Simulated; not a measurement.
**What InB2 (built on the sites of a database entry of YAl2) distorts into**

Aim: this structure of InB2 (built on the sites of a database entry of YAl2) is to be tested for unstable modes, and one is followed downhill.

Main program and level: unnamed code; DFT PBEsol, scalar-relativistic, plane waves, norm-conserving pseudopotentials.

The structure was built from a prototype and need not be the compound's stable phase.

**1. The starting structure**

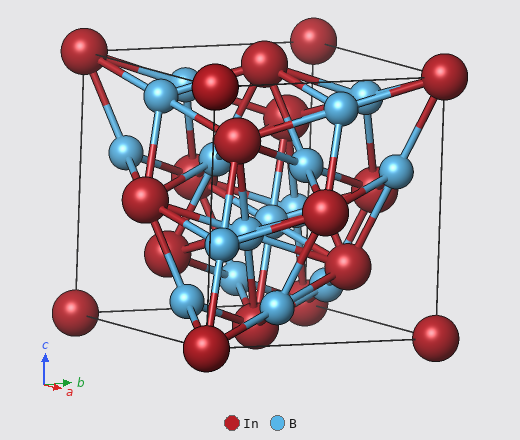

The starting structure, seen slightly off an axis (indium red, boron blue). This picture shows the conventional cell, with its axes. Bonds to atoms that aren't drawn are left out. Some periodic images of atoms are drawn too.

As a file:

```cif
data_structure
_symmetry_space_group_name_H-M 'Fd-3m:1'
_symmetry_Int_Tables_number 227
_cell_length_a 6.5925
_cell_length_b 6.5925
_cell_length_c 6.5925
_cell_angle_alpha 90.000
_cell_angle_beta 90.000
_cell_angle_gamma 90.000
_cell_volume 286.52
loop_
_atom_site_label
_atom_site_type_symbol
_atom_site_symmetry_multiplicity
_atom_site_Wyckoff_symbol
_atom_site_fract_x
_atom_site_fract_y
_atom_site_fract_z
_atom_site_occupancy
In1 In 8 a 0.25000 0.25000 0.25000 1
B1 B 16 d 0.37500 0.62500 0.37500 1
```

**2. Modes at Γ**

The cell comes from relaxations at this level that are not shown. The zone centre is the only wavevector solved here; it holds the modes that light can see, as far as symmetry allows. No field response is asked, since the mesh shows no gap.

Input file input.yaml:

```yaml
crystal:
  lattice:
    - [0.0, 3.296251107, 3.296251107]
    - [3.296251107, 0.0, 3.296251107]
    - [3.296251107, 3.296251107, 0.0]
  atoms:
    - { symbol: In, position: [0.75, 0.75, 0.75] }
    - { symbol: In, position: [0.5, 0.5, 0.5] }
    - { symbol: B, position: [0.125, 0.625, 0.125] }
    - { symbol: B, position: [0.125, 0.125, 0.625] }
    - { symbol: B, position: [0.625, 0.125, 0.125] }
    - { symbol: B, position: [0.125, 0.125, 0.125] }
kpoints:
  mp_grid: { grid: [12, 12, 12] }
hamiltonian:
  xc: pbesol
  pseudopotentials: { kind: nc }
scf:
  occupations: { method: methfessel_paxton, width: 0.2 }
output:
  eigenvalues: true
phonons:
  method: dfpt
```

The run is started by

```bash
> dft run input.yaml --threads 8 --pin off --max-ram 14336MiB --backend cpu --events-out ev --progress --plain --runs-dir out
```

Numbers of over 12 decimals in the logs are rounded to 6 here.

Log:

```text
Engine: dft, x86_64-unknown-linux-gnu
Pseudopotentials: kind: nc
Pseudopotential: In, nc, valence charge 13, recommended cutoff 952.398519 eV (normal), In.nc.paw (PseudoDojo's, or run here from an input of PseudoDojo's: the run reads no file of this project's for it)
Pseudopotential: B, nc, valence charge 3, recommended cutoff 1034.032677 eV (normal), B.nc.paw (PseudoDojo's, or run here from an input of PseudoDojo's: the run reads no file of this project's for it)
Functional definition: PBEsol
  exchange = pbesol_x
  correlation = pbesol_c
Crystal: 6 atoms, lattice volume = 71.629 Å³
Basis set: ecut = 1034.032677 eV, 5329 PW (Γ), exchange–correlation on 120×120×120 points (8 copies of the dense FFT grid, shifted against one another)
Bands: 25, of which v1, the nominal top of the filled ones, is band 19 counted from 1 (18 counted from 0)
Symmetry: 48 space group operations
k-points: 476 of 1728 (irreducible under 2 space group operations, time reversal used)
Non-local potential: In, projectors of the file, l = 0: 2, l = 1: 2, l = 2: 2
Non-local potential: B, projectors of the file, l = 0: 2, l = 1: 2
Initial density: superposition of atomic densities (chi_scale 0.1, normalization cell, long waves kept (reshape's long-wave potential 0.00 eV rms))
Initial wavefunctions: pseudopotential atomic-orbital guess
Functional: x = pbesol(κ = 0.804, μ = 0.123457), c = pbesol(β = 0.046)
SCF iter   1: F=—  HF=-3918.016036 eV  |F-HF|=—  |Δ(HF+E_count)|=         —  Δρ=2.88e-2  dr2=1.57e0  ethr=3.10e-3  ⟨swp⟩=5.8  Hψ=48961  notcnv=0
preconditioner: auto → Kerker (q_TF=auto, 2.455 Å⁻¹)  [metal: Δε(μ)=0.037 eV  Ē_g=12.240 eV  σ=0.200 eV  W_gap=0.16  n_scr=14 (ndim 8)  ℏωp=27.0 eV  f_vac=0.000  D(μ)=2.15/eV (n_scr^D=14)]
SCF iter   2: F=—  HF=-3917.682546 eV  |F-HF|=—  |Δ(HF+E_count)|=   3.33e-1  S|Δr|=    0.00e0  Δρ=1.77e-2  dr2=5.43e-1  ethr=3.10e-3  ⟨swp⟩=1.4  Hψ=16064  notcnv=0  defer=2
SCF iter   3: F=—  HF=-3917.511547 eV  |F-HF|=—  |Δ(HF+E_count)|=   1.71e-1  S|Δr|=    0.00e0  Δρ=3.00e-3  dr2=3.90e-3  ethr=1.43e-3  ⟨swp⟩=2.3  Hψ=19210  notcnv=0  defer=2
SCF iter   4: F=—  HF=-3917.511506 eV  |F-HF|=—  |Δ(HF+E_count)|=   4.10e-5  S|Δr|=    0.00e0  Δρ=2.91e-4  dr2=5.47e-5  ethr=1.03e-5  ⟨swp⟩=2.7  Hψ=22234  notcnv=0  defer=45
SCF iter   5: F=—  HF=-3917.511516 eV  |F-HF|=—  |Δ(HF+E_count)|=   1.06e-5  S|Δr|=    0.00e0  Δρ=8.92e-5  dr2=2.32e-6  ethr=1.44e-7  ⟨swp⟩=3.9  Hψ=30863  notcnv=0  defer=45
SCF iter   6: F=—  HF=-3917.511402 eV  |F-HF|=—  |Δ(HF+E_count)|=   1.14e-4  S|Δr|=    0.00e0  Δρ=1.23e-5  dr2=7.80e-8  ethr=6.11e-9  ⟨swp⟩=2.6  Hψ=22824  notcnv=0  defer=381
SCF iter   7: F=—  HF=-3917.511402 eV  |F-HF|=—  |Δ(HF+E_count)|=   1.66e-8  S|Δr|=    0.00e0  Δρ=3.38e-6  dr2=5.32e-9  ethr=2.05e-10  ⟨swp⟩=3.6  Hψ=25171  notcnv=0  defer=381
SCF iter   8: F=—  HF=-3917.511402 eV  |F-HF|=—  |Δ(HF+E_count)|=   1.66e-9  S|Δr|=    0.00e0  Δρ=3.74e-7  dr2=9.68e-11  ethr=1.40e-11  ⟨swp⟩=2.2  Hψ=19659  notcnv=0  defer=381
SCF iter   9: F=-3917.511402 eV  HF=-3917.511402 eV  |F-HF|=1.36e-12  |Δ(HF+E_count)|=  2.73e-11  S|Δr|=    0.00e0  Δρ=5.78e-8  dr2=1.84e-12  ethr=1.00e-12  ⟨swp⟩=16.1  Hψ=92664  notcnv=0
SCF 1 converged in 9 iterations: F = -3917.511402 eV  dr2 = 1.84e-12
DFPT response loops at Γ: preconditioner auto → Kerker (q_TF=auto, 2.455 Å⁻¹) (partly filled bands, converged f_vac=0.000); β = 1.00, the filter's whole step (`scf.mixing.beta` (0.50) is not read by the response loops under this deck's `scf.mixing.preconditioner`; to damp them name `kerker` or `kerker_dos`, under which they read `scf.mixing.beta`, and type it under 1.00, their step now; both keys bind the ground state too); Broyden in place of MSR1
SCF converged after 9 iterations
Stability not checked: this state was not tested for a lower state beside it, because cold or Methfessel-Paxton smearing, or corrected tetrahedra, fill the levels in a way that the test cannot read (fill_not_monotonic; see scf.lower_state_search)
Free energy (F): -3917.511402 eV
Harris-Foulkes:  -3917.511402 eV  (|F-HF|=1.36e-12)
Internal energy: -3917.512925 eV  (E = F + TS)
E sigma→0 (E₀):  -3917.511783 eV
Entropy (-TS):   0.001523 eV (0.254 meV/atom)
Fermi energy:    12.565311 eV
--- Per-component energies (eV) ---
  E_band       = 81.405761
  E_kinetic    = 2465.253368
  E_local      = -2350.395023  (includes V_loc(G=0)·N_el)
  E_nonlocal   = -785.871153
  E_hartree    = 764.818915
  E_xc         = -1205.609321
  E_vxc        = -777.219324  (∫ρ·V_xc dr)
  E_ewald      = -2805.709711
  E_smearing   = 0.001523  (= −TS)
  E_closure    = 0.000000  (closes the sum)
  Σ components = -3917.511402   (vs F -3917.511402, Δ=0.00e0)
--- Band table (eV; the first three rows and the last of 476) ---
  k-point 0: bands = [... 15 lower, 9.2546, 9.2546, 9.2546, 9.5090, 11.5714, 11.5714, 13.4693, 13.4693, ... 2 higher]
  k-point 1: bands = [... 15 lower, 9.4957, 9.4957, 9.5497, 10.3582, 11.2140, 11.2140, 12.8645, 13.9658, ... 2 higher]
  k-point 2: bands = [... 15 lower, 9.7901, 9.7901, 9.9520, 10.7998, 10.7998, 11.6136, 12.3341, 14.9642, ... 2 higher]
  k-point 475: bands = [... 15 lower, 9.0528, 10.2536, 10.2536, 14.2939, 14.2939, 14.3657, 14.3657, 16.5689, ... 2 higher]
--- Phonons (Γ-DFPT): 2 representative perturbations + reference, on 476 of 1728 k-points (Σ response iterations 6) ---
  k mesh reduced under 2 symmetry operations, with k and −k counted as one. Each operation leaves every solved perturbation unchanged. A smaller set is not used because it would not reduce the number of displacements times k-points to solve
  ASR residual: 8.240e-5 → 0.000e0 eV/Å²; symmetrization residual: 1.827e-6 eV/Å²
  ASR residual per site (eV/Å²): 8.24e-5 8.24e-5 1.10e-5 1.10e-5 1.10e-5 1.10e-5
  Γ frequencies (cm⁻¹): -512.39 -512.39 -512.39 -503.10 -271.70 -271.70 0.00 0.00 0.00 157.62 157.62 157.62 208.68 208.68 208.68 230.20 230.20 230.20
  non-analytic LO–TO correction: not included (Born effective charges unavailable; polar crystals: no LO–TO splitting at Γ)
```

Wall time 65 s (8 threads of Intel Xeon Platinum 8488C (Sapphire Rapids), shared host); peak memory 7.8 GiB.

The column dr2 measures how far the density is from self-consistency, as an energy; F and HF (Harris–Foulkes) agree once it is small.

This step gave:

| Item | Value |
| --- | --- |
| volume per atom | 11.94 Å³ |
| gap on the k-mesh | 0 eV |
| sum-rule residual before enforcement | 8.24e-5 eV/Å² |
| point group | m-3m |
| highest optical mode at the zone centre (no LO-TO term) | 230.2 cm⁻¹ |
| lowest optical zone-centre mode | -512.4 cm⁻¹ |

Patterns of degenerate modes are one choice out of their space. The modes at Γ (shares of kinetic energy by element, %) (negative means imaginary):

```csv
mode,frequency (cm⁻¹),symmetry,In %,B %
1,-512.4,T1u,1,99
2,-512.4,T1u,1,99
3,-512.4,T1u,1,99
4,-503.1,A2u,0,100
5,-271.7,Eu,0,100
6,-271.7,Eu,0,100
7,0.0,acoustic,84,16
8,0.0,acoustic,84,16
9,0.0,acoustic,84,16
10,157.6,T2g,100,0
11,157.6,T2g,100,0
12,157.6,T2g,100,0
13,208.7,T1u,15,85
14,208.7,T1u,15,85
15,208.7,T1u,15,85
16,230.2,T2u,0,100
17,230.2,T2u,0,100
18,230.2,T2u,0,100
```

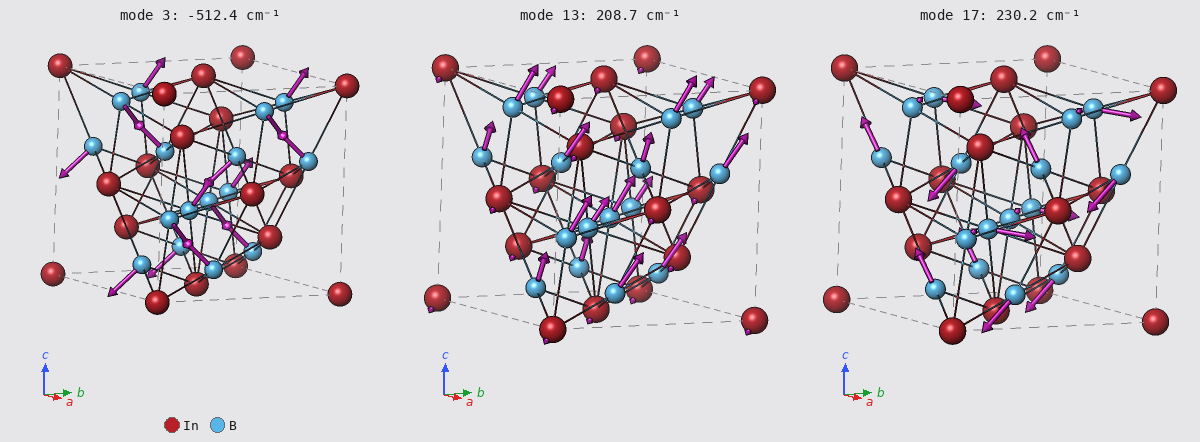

Displacement patterns of modes 3, 13 and 17 at Γ; arrows are exaggerated. Bonds to atoms that aren't drawn are left out. Some periodic images of atoms are drawn too.

Before it was imposed, the acoustic sum rule was missed by 8.2e-5 eV/Å². Small misses are needed for a sound result but don't prove that mesh and cutoff are converged. The lowest optical mode is imaginary, 512.4i cm⁻¹, so the energy falls along it.

**3. The mode frozen in, largest atomic shift 0 Å**

The mode followed lies at Γ with frequency 512.4i cm⁻¹ and is 3-fold degenerate, the softest among the wavevectors solved. At small amplitude the distorted cell has space group no. 160 by a symmetry search on the positions. The undistorted cell that holds it gives the zero of energy on the same k mesh.

input.yaml: that of step 2 with these lines changed.

```diff
@@ -20,4 +20,4 @@
 output:
+  forces: true
+  stress: true
   eigenvalues: true
-phonons:
-  method: dfpt
```

Log:

```text
[...]
Crystal: 6 atoms, lattice volume = 71.629 Å³
Basis set: ecut = 1034.032677 eV, 5329 PW (Γ), exchange–correlation on 100×100×100 points (8 copies of the dense FFT grid, shifted against one another)
Bands: 25, of which v1, the nominal top of the filled ones, is band 19 counted from 1 (18 counted from 0)
Symmetry: 48 space group operations
[...]
k-points: 72 of 1728
[...]
k-point 0: bands = [... 15 lower, 9.2546, 9.2546, 9.2546, 9.5090, 11.5714, 11.5714, 13.4694, 13.4694, ... 2 higher]
  k-point 1: bands = [... 15 lower, 9.4957, 9.4957, 9.5497, 10.3582, 11.2140, 11.2140, 12.8645, 13.9658, ... 2 higher]
  k-point 2: bands = [... 15 lower, 9.7901, 9.7901, 9.9519, 10.7998, 10.7998, 11.6136, 12.3341, 14.9642, ... 2 higher]
  k-point 71: bands = [... 15 lower, 9.0527, 10.2536, 10.2536, 14.2938, 14.2938, 14.3657, 14.3657, 16.5689, ... 2 higher]
[key lines of the parts left out:]
SCF converged after 6 iterations
Free energy (F): -3917.511402 eV
Fermi energy:    12.565290 eV
P = ⅓ Tr σ = -0.0002 GPa (-0.002 kbar)
```

It took 1.7 s on 8 threads; peak memory 0.86 GiB; 12 s of CPU time.

This step gave:

| Item | Value |
| --- | --- |
| pressure | -2.16e-4 GPa |
| energy from the undistorted cell | 0 meV/atom |

The run ends at a pressure of 0.00 GPa.

**4. The mode frozen in, largest atomic shift 0.6 Å**

The atoms are moved along the unstable eigenvector, the largest shift by 0.6 Å, with the cell fixed.

input.yaml, the sections that differ from step 3:

```yaml
crystal:
  lattice:
    - [0.0, 3.296251107, 3.296251107]
    - [3.296251107, 0.0, 3.296251107]
    - [3.296251107, 3.296251107, 0.0]
  atoms:
    - { symbol: In, position: [0.7486741642, 0.7486741642, 0.7539775074] }
    - { symbol: In, position: [0.4986741642, 0.4986741642, 0.5039775074] }
    - { symbol: B, position: [0.0865362321, 0.6775460819, 0.1493814539] }
    - { symbol: B, position: [0.1775460819, 0.1775460819, 0.4673617542] }
    - { symbol: B, position: [0.6775460819, 0.0865362321, 0.1493814539] }
    - { symbol: B, position: [0.0865362321, 0.0865362321, 0.1493814539] }
# kpoints, hamiltonian, scf, output: as in step 3
```

Log:

```text
[...]
Crystal: 6 atoms, lattice volume = 71.629 Å³
Basis set: ecut = 1034.032677 eV, 5329 PW (Γ), exchange–correlation on 100×100×100 points (8 copies of the dense FFT grid, shifted against one another)
Bands: 25, of which v1, the nominal top of the filled ones, is band 19 counted from 1 (18 counted from 0)
Symmetry: 6 space group operations
[...]
k-point 0: bands = [... 15 lower, 8.4158, 8.4158, 9.0008, 10.1690, 12.6561, 12.6561, 13.1550, 13.1550, ... 2 higher]
  k-point 1: bands = [... 15 lower, 8.6693, 8.6693, 9.5444, 10.5870, 12.1660, 12.1660, 12.9416, 13.8523, ... 2 higher]
  k-point 2: bands = [... 15 lower, 8.8356, 8.8356, 9.9330, 11.4740, 11.8289, 11.8289, 12.5954, 14.8580, ... 2 higher]
  k-point 188: bands = [... 15 lower, 8.9427, 9.9861, 10.4294, 11.5785, 13.7812, 14.3665, 14.8852, 16.4097, ... 2 higher]
[key lines of the parts left out:]
SCF converged after 7 iterations
Free energy (F): -3919.870328 eV
Fermi energy:    12.232119 eV
P = ⅓ Tr σ = 0.1860 GPa (1.860 kbar)
```

It took 6.7 s on 8 threads; peak memory 1.2 GiB; 52 s of CPU time.

Numbers from this step:

```yaml
pressure: 0.1860 GPa
energy_from_the_undistorted_cell: -393.1 meV/atom
```

The energy, extrapolated to zero smearing, is -393.10 meV/atom against the undistorted cell.

The run ends at a pressure of 0.19 GPa, with forces up to 4.4 eV/Å.

**5. Energy along the mode, all amplitudes (two of the runs are shown above)**

An imaginary frequency means negative curvature, so the energy should fall and then rise again as anharmonic terms take over.

This step gave:

| Property | Result |
| --- | --- |
| depth at the lowest point sampled | 393.1 meV/atom |
| largest atomic shift at that point | 0.6 Å |

Energy from the parent against largest atomic shift:

```csv
largest atomic shift (Å),energy from the parent (meV/atom)
0.000,0
0.040,-2.21
0.080,-8.77
0.140,-26.5
0.220,-63.8
0.320,-130
0.450,-241
0.600,-393
```

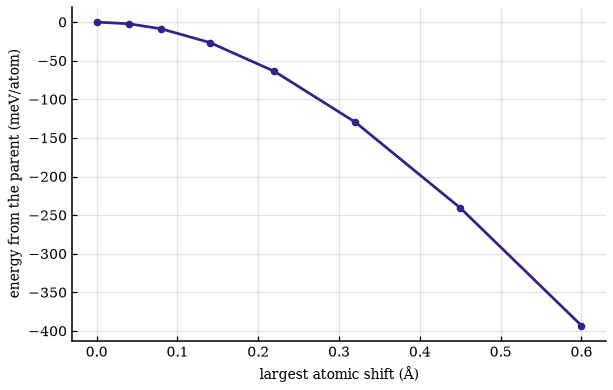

Energy from the parent against largest atomic shift.

Displacement at unit largest shift by atom:

```csv
atom,x (Å),y (Å),z (Å),size
In1,0.015,0.015,-0.015,0.026
In2,0.015,0.015,-0.015,0.026
B3,0.423,-0.077,0.077,0.437
B4,-0.577,-0.577,0.577,0.999
B5,-0.077,0.423,0.077,0.437
B6,-0.077,-0.077,-0.423,0.437
```

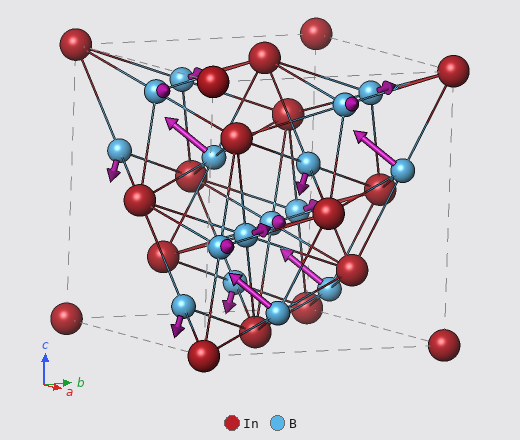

Displacement at unit largest shift as arrows, the longest 0.999 Å. Bonds to atoms that aren't drawn are left out. Some periodic images of atoms are drawn too.

The lowest of the steps tried is the last one, at 0.6 Å, 393 meV/atom below the parent; the bottom of the well need not coincide with a step.

(Continued in part 2 of 3.)

[Logs are printed without paths, hosts, clocks, repeated set-up lines and the standing remarks that a program may print on its own settings, such as how far it seeks lower states.]

[Hosts, paths, dates, database ids (printed as entryN), source tags and the programs' standing remarks are cut or masked in the printed files.]
